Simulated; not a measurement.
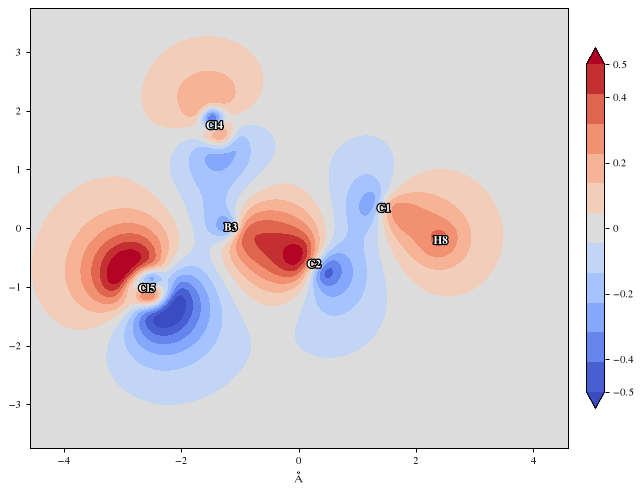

Figure 1: C₂H₅BCl₂ (SMILES CCB(Cl)Cl). One frontier orbital on the plane of atoms C1, C2 and B3 (values in Å⁻³ᐟ²; the overall sign is arbitrary).

Geometry: PBE0-D4/def2-SVP.

The calculation used isolated molecule in a Gaussian basis; Kohn-Sham density functional theory, functional PBE0.

```tsv
atom	x (Å)	y (Å)	z (Å)
C	-0.5842	-0.6734	0.8980
C	0.4782	0.2085	0.2579
B	0.2978	0.5880	-1.2464
Cl	-1.0566	0.0138	-2.2017
Cl	1.4752	1.6212	-2.0428
H	-0.6702	-1.6400	0.3789
H	-1.5766	-0.1995	0.8589
H	-0.3537	-0.8800	1.9537
H	1.4816	-0.2523	0.3389
H	0.5916	1.1623	0.8075
```

Which orbital is it: HOMO or LUMO?

The HOMO, at −8.90 eV. It lies mainly on Cl5 (about 50 %), C2 (about 15 %), B3 (about 10 %), Cl4 (about 5 %) and C1 (about 5 %).

Cost: the run behind this (10 atoms in its input) needed 7.8 s of wall time on 2 threads of Arm Neoverse V2. The host was shared with other jobs. The program was a development build.
